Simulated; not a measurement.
# RbGeH3 (model cell, started as cubic perovskite with Ge in the octahedra): following an unstable mode

Aim: this structure of RbGeH3 (model cell, started as cubic perovskite with Ge in the octahedra) is to be tested for unstable modes, and one is followed downhill.

Calculated with an electronic-structure code; DFT PBEsol, scalar-relativistic, plane waves, PAW; PAW set soft_1.

The structure was built from a prototype and need not be the compound's stable phase.

### 1. Set-up

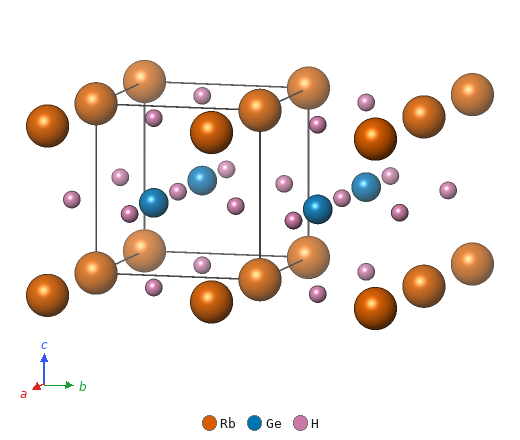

Start, viewed slightly off an axis; rubidium orange, germanium blue, hydrogen pink. 2×2×1 cells are drawn. Some periodic images of atoms are drawn too.

Structure file:

```cif
data_structure
_symmetry_space_group_name_H-M 'P 1'
_symmetry_Int_Tables_number 1
_cell_length_a 4.0529
_cell_length_b 4.0529
_cell_length_c 4.0529
_cell_angle_alpha 90.000
_cell_angle_beta 90.000
_cell_angle_gamma 90.000
_cell_volume 66.57
loop_
_atom_site_label
_atom_site_type_symbol
_atom_site_fract_x
_atom_site_fract_y
_atom_site_fract_z
_atom_site_occupancy
Rb1 Rb 0.00000 0.00000 0.00000 1
Ge2 Ge 0.50000 0.50000 0.50000 1
H3 H 0.50000 0.50000 0.00000 1
H4 H 0.50000 0.00000 0.50000 1
H5 H 0.00000 0.50000 0.50000 1
```

### 2. Phonons on a q mesh

The cell comes from relaxations at this level that are not shown. Stability and thermal properties need the whole zone. Linear response on a 4×4×4 q mesh gives force constants as far as a supercell of that size would.

File input.yaml:

```yaml
crystal:
  lattice:
    - [4.0529361437, 0.0, 0.0]
    - [0.0, 4.0529361437, 0.0]
    - [0.0, 0.0, 4.0529361437]
  atoms:
    - { symbol: Rb, position: [0.0, 0.0, 0.0] }
    - { symbol: Ge, position: [0.5, 0.5, 0.5] }
    - { symbol: H, position: [0.5, 0.5, 0.0] }
    - { symbol: H, position: [0.5, 0.0, 0.5] }
    - { symbol: H, position: [0.0, 0.5, 0.5] }
kpoints:
  mp_grid: { grid: [12, 12, 12] }
hamiltonian:
  xc: pbesol
  pseudopotentials: { kind: paw, paw: { folder: soft_1 }, xc_functional: pbe }
scf:
  occupations: { method: methfessel_paxton, width: 0.2 }
output:
  eigenvalues: true
phonons:
  method: dfpt
  qmesh: [4, 4, 4]
  temperatures: { t_max: 1000, t_step: 50 }
  qpath:
    path:
      - [[0.0, 0.0, 0.0], [0.0, 0.5, 0.0], [0.5, 0.5, 0.0], [0.0, 0.0, 0.0], [0.5, 0.5, 0.5], [0.0, 0.5, 0.0]]
      - [[0.5, 0.5, 0.5], [0.5, 0.5, 0.0]]
    npoints: 10
```

Launch:

```
> dft run input.yaml --threads 8 --pin off --max-ram 16384MiB --backend cpu --events-out ev --progress --plain --runs-dir out
```

Numbers of over 12 decimals in the logs are rounded to 6 here.

Output:

```text
Engine: dft, aarch64-unknown-linux-gnu
Pseudopotentials: kind: paw
Pseudopotential: Rb, paw, valence charge 9, recommended cutoff 420 eV (normal), soft_1/Rb.paw
Pseudopotential: Ge, paw, valence charge 14, recommended cutoff 420 eV (normal), soft_1/Ge.paw
Pseudopotential: H, paw, valence charge 1, recommended cutoff 420 eV (normal), soft_1/H.paw
Functional definition: PBEsol
  exchange = pbesol_x
  correlation = pbesol_c
Crystal: 5 atoms, lattice volume = 66.575 Å³
Basis set: ecut = 420 eV, 1309 PW (Γ), exchange–correlation on 60×60×60 points (8 copies of the dense FFT grid, shifted against one another)
Bands: 18, of which v1, the nominal top of the filled ones, is band 13 counted from 1 (12 counted from 0)
Symmetry: 48 space group operations
k-points: 84 of 1728
Non-local potential: Rb, projectors of the file, l = 0: 3, l = 1: 2, l = 2: 2
Non-local potential: Ge, projectors of the file, l = 0: 2, l = 1: 2, l = 2: 3, l = 3: 1
Non-local potential: H, projectors of the file, l = 0: 2, l = 1: 1
PAW form: soft (Blöchl's): semilocal exchange-correlation on the pseudo side does not see the compensation charge
PAW frozen core: Rb, regenerated for the run's functional, and the local potential with it (the file was generated under x = pbe(κ = 0.804, μ = 0.219515), c = pbe(β = 0.066725))
PAW frozen core: Ge, regenerated for the run's functional, and the local potential with it (the file was generated under x = pbe(κ = 0.804, μ = 0.219515), c = pbe(β = 0.066725))
PAW one-centre angular grid: Rb, 110 points (default); XC on 64 Gauss nodes
PAW one-centre angular grid: Ge, 590 points (default); XC on 64 Gauss nodes
PAW one-centre angular grid: H, 110 points (default); XC on 64 Gauss nodes
Initial density: superposition of atomic densities (chi_scale 0.1, normalization cell, long waves kept (reshape's long-wave potential 0.00 eV rms))
Initial wavefunctions: pseudopotential atomic-orbital guess
Functional: x = pbesol(κ = 0.804, μ = 0.123457), c = pbesol(β = 0.046)
SCF iter   1: F=—  HF=-7518.000551 eV  |F-HF|=—  |Δ(HF+E_count)|=         —  Δρ=5.42e-2  dr2=2.21e0  ethr=3.10e-3  ⟨swp⟩=5.0  Hψ=7690  notcnv=0
preconditioner: auto → Kerker (q_TF=auto, 2.333 Å⁻¹)  [metal: Δε(μ)=0.027 eV  Ē_g=17.186 eV  σ=0.200 eV  W_gap=0.12  n_scr=18 (ndim 8)  ℏωp=22.3 eV  f_vac=0.000  D(μ)=0.58/eV (n_scr^D=0)]
SCF iter   2: F=—  HF=-7517.339087 eV  |F-HF|=—  |Δ(HF+E_count)|=   6.61e-1  S|Δr|=    0.00e0  Δρ=2.61e-2  dr2=5.88e-1  ethr=3.10e-3  ⟨swp⟩=2.0  Hψ=3568  notcnv=0  defer=44
SCF iter   3: F=—  HF=-7517.131613 eV  |F-HF|=—  |Δ(HF+E_count)|=   2.07e-1  S|Δr|=    0.00e0  Δρ=7.56e-3  dr2=4.30e-2  ethr=2.26e-3  ⟨swp⟩=2.0  Hψ=2852  notcnv=0  defer=44
SCF iter   4: F=—  HF=-7517.110212 eV  |F-HF|=—  |Δ(HF+E_count)|=   2.14e-2  S|Δr|=    0.00e0  Δρ=3.39e-3  dr2=3.70e-3  ethr=1.65e-4  ⟨swp⟩=2.0  Hψ=3018  notcnv=0  defer=44
SCF iter   5: F=—  HF=-7517.113354 eV  |F-HF|=—  |Δ(HF+E_count)|=   3.14e-3  S|Δr|=    0.00e0  Δρ=5.76e-4  dr2=1.91e-4  ethr=1.42e-5  ⟨swp⟩=2.1  Hψ=2398  notcnv=0  defer=44
SCF iter   6: F=—  HF=-7517.113407 eV  |F-HF|=—  |Δ(HF+E_count)|=   5.27e-5  S|Δr|=    0.00e0  Δρ=1.30e-4  dr2=1.31e-5  ethr=7.35e-7  ⟨swp⟩=2.2  Hψ=2054  notcnv=0  defer=44
SCF iter   7: F=—  HF=-7517.113417 eV  |F-HF|=—  |Δ(HF+E_count)|=   1.01e-5  S|Δr|=    0.00e0  Δρ=4.55e-5  dr2=1.46e-6  ethr=5.02e-8  ⟨swp⟩=3.0  Hψ=2571  notcnv=0  defer=44
SCF iter   8: F=—  HF=-7517.113417 eV  |F-HF|=—  |Δ(HF+E_count)|=   3.68e-8  S|Δr|=    0.00e0  Δρ=5.74e-6  dr2=2.69e-8  ethr=5.60e-9  ⟨swp⟩=2.0  Hψ=2509  notcnv=0  defer=44
SCF iter   9: F=—  HF=-7517.113417 eV  |F-HF|=—  |Δ(HF+E_count)|=   5.61e-9  S|Δr|=    0.00e0  Δρ=1.40e-6  dr2=3.03e-9  ethr=1.04e-10  ⟨swp⟩=2.9  Hψ=2609  notcnv=0  defer=44
SCF iter  10: F=—  HF=-7517.113417 eV  |F-HF|=—  |Δ(HF+E_count)|=  5.34e-10  S|Δr|=    0.00e0  Δρ=4.79e-7  dr2=3.88e-10  ethr=1.16e-11  ⟨swp⟩=3.0  Hψ=2484  notcnv=0  defer=44
SCF iter  11: F=-7517.113417 eV  HF=-7517.113417 eV  |F-HF|=9.09e-12  |Δ(HF+E_count)|=  3.46e-11  S|Δr|=    0.00e0  Δρ=1.06e-7  dr2=7.94e-12  ethr=1.00e-12  ⟨swp⟩=8.0  Hψ=9101  notcnv=0
SCF 1 converged in 11 iterations: F = -7517.113417 eV  dr2 = 7.94e-12
  greatest PAW one-centre occupation: 0.998 electrons in one spin orbital (limit 2), on the Ge atom at site 1 (counted from 0), in its partial waves of l = 2
Initial density: read from a saved state, or passed on in memory by an earlier SCF of this step, an earlier step, the calling program or the single point that the run made first
iter 1 solved again at ethr=1.77e-7 eV; its pass at ethr=3.10e-3 eV (dr2=4.60e-5 eV) is discarded
SCF iter   1: F=—  HF=-7517.113416 eV  |F-HF|=—  |Δ(HF+E_count)|=         —  Δρ=8.83e-7  dr2=2.86e-10  ethr=1.77e-7  ⟨swp⟩=3.6  Hψ=12014  notcnv=0
eigensolver tolerance schedule: the retry pair's looser diagonalisation over-reported the residual by 160891.14 of it (diagonalisation noise at an unbounded share of the residual, at the tolerance the schedule requests for it); recorded, not acted on — ethr = c·dr2/N_el stays at c = 1.0e-1
preconditioner: auto → Kerker (q_TF=auto, 2.333 Å⁻¹)  [metal: Δε(μ)=0.017 eV  Ē_g=11.820 eV  σ=0.200 eV  W_gap=0.07  n_scr=18 (ndim 8)  ℏωp=17.0 eV  f_vac=0.000  D(μ)=0.97/eV (n_scr^D=6)]
SCF iter   2: F=—  HF=-7517.113417 eV  |F-HF|=—  |Δ(HF+E_count)|=   1.29e-6  S|Δr|=    0.00e0  Δρ=6.15e-7  dr2=1.41e-10  ethr=1.10e-12  ⟨swp⟩=3.9  Hψ=4514  notcnv=0
SCF iter   3: F=—  HF=-7517.113417 eV  |F-HF|=—  |Δ(HF+E_count)|=  1.82e-10  S|Δr|=    0.00e0  Δρ=3.58e-7  dr2=4.84e-11  ethr=1.00e-12  ⟨swp⟩=2.0  Hψ=1932  notcnv=0
SCF iter   4: F=—  HF=-7517.113417 eV  |F-HF|=—  |Δ(HF+E_count)|=  3.27e-11  S|Δr|=    0.00e0  Δρ=2.23e-7  dr2=2.05e-11  ethr=1.00e-12  ⟨swp⟩=1.0  Hψ=1522  notcnv=0
SCF iter   5: F=—  HF=-7517.113417 eV  |F-HF|=—  |Δ(HF+E_count)|=  7.28e-12  S|Δr|=    0.00e0  Δρ=1.49e-7  dr2=8.57e-12  ethr=1.00e-12  ⟨swp⟩=3.2  Hψ=4312  notcnv=0
SCF iter   6: F=-7517.113417 eV  HF=-7517.113417 eV  |F-HF|=1.82e-12  |Δ(HF+E_count)|=  7.28e-12  S|Δr|=    0.00e0  Δρ=4.95e-8  dr2=1.07e-12  ethr=1.00e-12  ⟨swp⟩=2.0  Hψ=2941  notcnv=0
SCF 2 converged in 6 iterations: F = -7517.113417 eV  dr2 = 1.07e-12
phonons: the bands overlap, so this run is a metal and interpolates without the dipole-dipole term. If the crystal is really an insulator or semiconductor, its LO-TO splitting is missing
NSCF: frozen V_eff on 84 k-points
WARN: eigensolver did not converge in 7 slots of this pass, the one above among them; of largest residual over every band (k=6): 1 band(s) unlocked (lowest unlocked band 17, counted from 0; max residual 5.86e-4 eV among the unlocked bands, 5.86e-4 eV over every band); of lowest unlocked band (k=5): band 17
NSCF: frozen V_eff on 343 k-points
DFPT response loops at q = (0, 0, 0) (fractional): preconditioner auto → Kerker (q_TF=auto, 2.333 Å⁻¹) (partly filled bands, converged f_vac=0.000); β = 1.00, the filter's whole step (`scf.mixing.beta` (0.50) is not read by the response loops under this deck's `scf.mixing.preconditioner`; to damp them name `kerker` or `kerker_dos`, under which they read `scf.mixing.beta`, and type it under 1.00, their step now; both keys bind the ground state too); Broyden in place of MSR1
NSCF: frozen V_eff on 1176 k-points
DFPT response loops at q = (0, 0, 0.25) (fractional): mixed as the last ones told, above
NSCF: frozen V_eff on 686 k-points
DFPT response loops at q = (0, 0, -0.5) (fractional): mixed as the last ones told, above
NSCF: frozen V_eff on 2016 k-points
DFPT response loops at q = (0, 0.25, 0.25) (fractional): mixed as the last ones told, above
NSCF: frozen V_eff on 1176 k-points
DFPT response loops at q = (0, 0.25, -0.5) (fractional): mixed as the last ones told, above
NSCF: frozen V_eff on 686 k-points
DFPT response loops at q = (0, -0.5, -0.5) (fractional): mixed as the last ones told, above
NSCF: frozen V_eff on 3456 k-points
DFPT response loops at q = (0.25, 0.25, 0.25) (fractional): mixed as the last ones told, above
NSCF: frozen V_eff on 2016 k-points
DFPT response loops at q = (0.25, 0.25, -0.5) (fractional): mixed as the last ones told, above
NSCF: frozen V_eff on 1176 k-points
DFPT response loops at q = (0.25, -0.5, -0.5) (fractional): mixed as the last ones told, above
NSCF: frozen V_eff on 686 k-points
DFPT response loops at q = (-0.5, -0.5, -0.5) (fractional): mixed as the last ones told, above
SCF converged after 11 iterations
Stability not checked: this state was not tested for a lower state beside it, because cold or Methfessel-Paxton smearing, or corrected tetrahedra, fill the levels in a way that the test cannot read (fill_not_monotonic; see scf.lower_state_search)
Free energy (F): -7517.113417 eV
Harris-Foulkes:  -7517.113417 eV  (|F-HF|=9.09e-12)
Internal energy: -7517.113080 eV  (E = F + TS)
E sigma→0 (E₀):  -7517.113333 eV
Entropy (-TS):   -0.000337 eV (-0.067 meV/atom)
Fermi energy:    7.040430 eV
--- Per-component energies (eV) ---
  E_band       = -230.980438
  E_kinetic    = 311.998299
  E_local      = -2859.147314  (includes V_loc(G=0)·N_el)
  E_nonlocal   = 407.048606
  E_hartree    = 1232.905355
  E_xc         = -220.753139
  E_vxc        = -228.701574  (∫ρ·V_xc dr)
  E_paw        = -4543.515919  (= ΣΔE_a)
  E_vpaw       = -327.986742  (= ΣTr[D̂ρ^β])
  E_aug_tail   = -0.002407  (compensation charges beyond the density's cutoff)
  E_ewald      = -1846.688171
  E_core_change = 1.041609  (= ΣΔE_core)
  E_smearing   = -0.000337  (= −TS)
  E_closure    = 0.000000  (closes the sum)
  Σ components = -7517.113417   (vs F -7517.113417, Δ=0.00e0)
--- Band table (eV; the first three rows and the last of 84) ---
  k-point 0: bands = [... 9 lower, -3.7395, 4.2064, 4.2064, 7.2680, 7.2680, 7.2680, 9.0327, 12.8926, ... 1 higher]
  k-point 1: bands = [... 9 lower, -3.5759, 3.9444, 4.2343, 7.2078, 7.2516, 7.2516, 9.5353, 12.6317, ... 1 higher]
  k-point 2: bands = [... 9 lower, -3.2384, 3.2892, 4.3142, 7.2053, 7.2053, 7.2873, 10.6201, 12.0360, ... 1 higher]
  k-point 83: bands = [... 9 lower, -0.6855, 1.3065, 1.3065, 1.3065, 11.4579, 11.4579, 11.4579, 15.4702, ... 1 higher]
--- Phonons (Γ-DFPT): 4 representative perturbations + reference (Σ response iterations 13) ---
  ASR residual: 1.158e-4 → 0.000e0 eV/Å²; symmetrization residual: 8.076e-7 eV/Å²
  ASR residual per site (eV/Å²): 1.16e-4 8.29e-6 8.54e-6 8.54e-6 8.54e-6
  Γ frequencies (cm⁻¹): -1575.62 -1575.62 -1575.62 0.00 0.00 0.00 118.18 118.18 118.18 759.71 759.71 759.71 763.88 763.88 763.88
--- Phonons (arbitrary-q DFPT): 10 irreducible q on the 4×4×4 mesh ---
  q = [0.0000, 0.0000, 0.0000] (star 1, of the zone-centre solve; hermiticity 1.77e-7, symmetrization 2.08e-12): -1575.62 -1575.62 -1575.62 -0.00 0.00 0.00 118.18 118.18 118.18 759.71 759.71 759.71 763.88 763.88 763.88
  q = [0.0000, 0.0000, 0.2500] (star 6, 9 solved perturbations in 4536 linear systems a pass and spin channel, the states on 588 of 1728 k-point pairs; hermiticity 4.02e-7, symmetrization 2.59e-13): -1541.36 -1541.36 47.11 47.11 62.31 113.33 113.33 126.64 479.60 715.69 742.89 748.72 748.72 761.65 761.65
  q = [0.0000, 0.0000, -0.5000] (star 3, 9 solved perturbations in 2646 linear systems a pass and spin channel, the states on 343 of 1728 k-point pairs; hermiticity 2.71e-7, symmetrization 3.00e-12): -1533.87 -1533.87 78.44 78.44 99.92 103.94 103.94 140.72 726.73 726.73 735.35 753.85 760.59 760.59 788.79
  q = [0.0000, 0.2500, 0.2500] (star 12, 9 solved perturbations in 7686 linear systems a pass and spin channel, the states on 1008 of 1728 k-point pairs; hermiticity 2.21e-7, symmetrization 3.65e-13): -1541.56 39.97 63.53 86.69 112.48 120.04 141.39 331.21 587.76 673.72 725.46 737.59 747.59 748.34 806.16
  q = [0.0000, 0.2500, -0.5000] (star 12, 15 solved perturbations on 588 of 1728 k-point pairs; hermiticity 2.05e-7, symmetrization 3.71e-14): -1566.64 73.55 73.95 78.77 112.89 143.02 155.06 429.12 640.37 704.81 716.25 727.56 745.63 809.36 832.18
  q = [0.0000, -0.5000, -0.5000] (star 3, 9 solved perturbations in 2646 linear systems a pass and spin channel, the states on 343 of 1728 k-point pairs; hermiticity 1.85e-7, symmetrization 8.30e-13): -1637.86 73.45 73.45 79.43 123.46 167.82 167.82 605.94 644.88 687.95 687.95 708.36 708.36 868.38 876.63
  q = [0.2500, 0.2500, 0.2500] (star 8, 4 solved perturbations in 4536 linear systems a pass and spin channel, the states on 1728 of 1728 k-point pairs; hermiticity 2.02e-7, symmetrization 6.59e-12): -187.36 65.48 65.48 100.36 135.21 138.41 138.41 602.86 602.86 676.78 676.78 677.86 789.36 789.36 811.02
  q = [0.2500, 0.2500, -0.5000] (star 12, 9 solved perturbations in 7686 linear systems a pass and spin channel, the states on 1008 of 1728 k-point pairs; hermiticity 1.05e-7, symmetrization 1.21e-12): -156.01 74.86 85.43 103.70 135.99 150.74 159.95 604.55 637.86 639.55 678.34 787.94 819.64 824.34 828.79
  q = [0.2500, -0.5000, -0.5000] (star 6, 9 solved perturbations in 4536 linear systems a pass and spin channel, the states on 588 of 1728 k-point pairs; hermiticity 1.04e-7, symmetrization 1.22e-13): 81.73 81.73 85.60 142.48 166.51 166.51 210.07 603.59 637.07 637.07 751.65 811.16 811.16 870.29 878.49
  q = [-0.5000, -0.5000, -0.5000] (star 1, 4 solved perturbations in 931 linear systems a pass and spin channel, the states on 343 of 1728 k-point pairs; hermiticity 8.96e-9, symmetrization 1.01e-11): 90.10 90.10 90.10 166.96 166.96 166.96 400.76 601.14 601.14 601.14 864.48 864.48 864.48 882.91 882.91
  sum rule: each row above includes the acoustic sum rule's correction from the zone centre's row sums; it moved no ω² by more than (1.52 cm⁻¹)²
  mesh force constants: q→R imaginary residual 1.83e-18; ASR residual 1.158e-4 → 0.000e0 eV/Å²; symmetrization residual 3.553e-15 eV/Å²
  interpolated dispersion: 62 rows × 15 modes
  density of states and harmonic sums: on the 16×16×16 q-mesh, interpolated from the force constants of a 4×4×4 supercell (no non-analytic term)
  largest difference from the sums on the solved wave vectors: F 2.13e-2 eV, S 3.85e-5 and C_V 2.55e-5 eV/K
  zero-point energy: 0.387822 eV/cell   skipped modes (ω ≤ 0): 228, of them read as no rigid motion or as one in doubt: 225 (1.335e0 modes/cell left out, lowest -1637.86 cm⁻¹)   left out of the sums: 8.90e-2 of the cell's modes: C_V's classical limit lies that fraction below 3 k_B per atom; for a crystal, a wire or a layer, F and S can be off by more, and a phonons.interpolated_qmesh denser along its periods is the remedy for the sampling
```

It took 9.3 min on 8 threads of Arm Neoverse V2, shared host; peak memory 4.3 GiB; 71 min of CPU time.

In the SCF lines HF is the Harris–Foulkes energy and dr2 the Hartree energy of the density residual, in eV; the loop may stop once dr2 is under the threshold and the program's other checks hold. Hψ counts applications of the Hamiltonian.

Numbers from this step:

```
volume per atom                                         : 13.31 Å³
gap on the k-mesh                                       : 0 eV
sum-rule residual before enforcement                    : 1.16e-4 eV/Å²
lowest frequency on the path                            : -1638 cm⁻¹
point group                                             : m-3m
highest frequency on the path or at a solved wavevector : 959.1 cm⁻¹
highest optical mode at the zone centre (no LO-TO term) : 763.9 cm⁻¹
lowest optical zone-centre mode                         : -1576 cm⁻¹
lowest mode on the q mesh (acoustic modes at Γ apart)   : -1638 cm⁻¹
```

Frequencies (cm⁻¹) solved at each irreducible wavevector; negative means imaginary. Frequencies by wavevector, by row:

| q in reciprocal lattice units | star | mode 1 | mode 2 | mode 3 | mode 4 | mode 13 | mode 14 | mode 15 |
| --- | --- | --- | --- | --- | --- | --- | --- | --- |
| 0 0 0 | 1 | -1576 | -1576 | -1576 | 0 | 763.9 | 763.9 | 763.9 |
| 0 0 0.25 | 6 | -1541 | -1541 | 47.1 | 47.1 | 748.7 | 761.6 | 761.6 |
| 0 0 -0.5 | 3 | -1534 | -1534 | 78.4 | 78.4 | 760.6 | 760.6 | 788.8 |
| 0 0.25 0.25 | 12 | -1542 | 40 | 63.5 | 86.7 | 747.6 | 748.3 | 806.2 |
| 0 0.25 -0.5 | 12 | -1567 | 73.5 | 74 | 78.8 | 745.6 | 809.4 | 832.2 |
| 0 -0.5 -0.5 | 3 | -1638 | 73.5 | 73.5 | 79.4 | 708.4 | 868.4 | 876.6 |
| 0.25 0.25 0.25 | 8 | -187.4 | 65.5 | 65.5 | 100.4 | 789.4 | 789.4 | 811 |
| 0.25 0.25 -0.5 | 12 | -156 | 74.9 | 85.4 | 103.7 | 819.6 | 824.3 | 828.8 |
| 0.25 -0.5 -0.5 | 6 | 81.7 | 81.7 | 85.6 | 142.5 | 811.2 | 870.3 | 878.5 |
| -0.5 -0.5 -0.5 | 1 | 90.1 | 90.1 | 90.1 | 167 | 864.5 | 882.9 | 882.9 |

Interpolated from a 4×4×4 q mesh. Phonon branches along the path, in cm⁻¹:

| point | branch 1 | branch 2 | branch 3 | branch 4 | branch 12 | branch 13 | branch 14 | branch 15 |
| --- | --- | --- | --- | --- | --- | --- | --- | --- |
| Γ | -1576 | -1576 | -1576 | 0 | 760 | 764 | 764 | 764 |
| X | -1534 | -1534 | 78 | 78 | 754 | 761 | 761 | 789 |
| M | -1638 | 73 | 73 | 79 | 708 | 708 | 868 | 877 |
| Γ | -1576 | -1576 | -1576 | 0 | 760 | 764 | 764 | 764 |
| R | 90 | 90 | 90 | 167 | 864 | 864 | 883 | 883 |
| X | -1534 | -1534 | 78 | 78 | 754 | 761 | 761 | 789 |
| jump to R | 90 | 90 | 90 | 167 | 864 | 864 | 883 | 883 |
| M | -1638 | 73 | 73 | 79 | 708 | 708 | 868 | 877 |

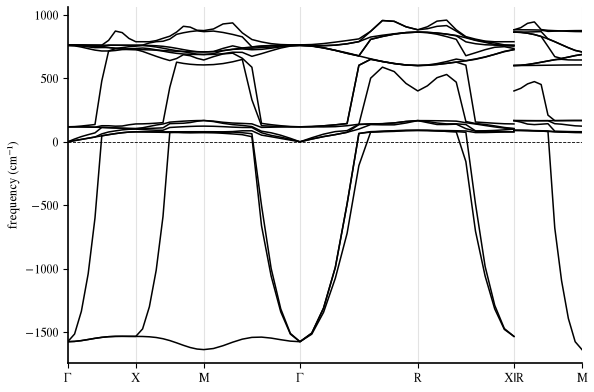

Phonon branches along the path.

Symmetry leaves 10 wavevectors to solve. The lowest mode among them, the acoustic zeros apart, lies at q = (0, -0.5, -0.5) and is imaginary, 1637.9i cm⁻¹, so the energy falls along it.

### 3. The mode frozen in, largest atomic shift 0 Å

The mode followed lies at Γ with frequency 1575.6i cm⁻¹ and is 3-fold degenerate, one of the unstable modes though not the softest. At small amplitude the distorted cell has space group no. 38 by a symmetry search on the positions. The undistorted cell that holds it gives the zero of energy on the same k mesh.

input.yaml, the sections that differ from step 2:

```yaml
output:
  forces: true
  stress: true
  eigenvalues: true
# crystal, kpoints, hamiltonian, scf: as in step 2
# phonons: removed
```

Output:

```text
[...]
Crystal: 5 atoms, lattice volume = 66.575 Å³
Basis set: ecut = 420 eV, 1309 PW (Γ), exchange–correlation on 60×60×60 points (8 copies of the dense FFT grid, shifted against one another)
Bands: 18, of which v1, the nominal top of the filled ones, is band 13 counted from 1 (12 counted from 0)
Symmetry: 48 space group operations
[...]
k-points: 84 of 1728
[...]
k-point 0: bands = [... 9 lower, -3.7396, 4.2064, 4.2064, 7.2679, 7.2679, 7.2679, 9.0326, 12.8926, ... 1 higher]
  k-point 1: bands = [... 9 lower, -3.5760, 3.9443, 4.2343, 7.2077, 7.2515, 7.2515, 9.5352, 12.6317, ... 1 higher]
  k-point 2: bands = [... 9 lower, -3.2384, 3.2892, 4.3142, 7.2052, 7.2052, 7.2872, 10.6200, 12.0360, ... 1 higher]
  k-point 83: bands = [... 9 lower, -0.6856, 1.3065, 1.3065, 1.3065, 11.4578, 11.4578, 11.4578, 15.4702, ... 1 higher]
[key lines of the parts left out:]
SCF converged after 8 iterations
Free energy (F): -7517.113417 eV
Fermi energy:    7.040338 eV
P = ⅓ Tr σ = 0.0081 GPa (0.081 kbar)
```

Elapsed: 0.94 s, on 8 threads; peak memory 0.44 GiB; 5.9 s of CPU time.

Numbers from this step:

| Item | Value |
| --- | --- |
| pressure | 0.008052 GPa |
| energy from the undistorted cell | 0 meV/atom |

The run ends at a pressure of 0.01 GPa.

(Part 1 of 3 ends here.)

[Logs are printed without paths, hosts, clocks, repeated set-up lines and the standing remarks that a program may print on its own settings, such as how far it seeks lower states.]

[Hosts, paths, dates, database ids (printed as entryN), source tags and the programs' standing remarks are cut or masked in the printed files.]
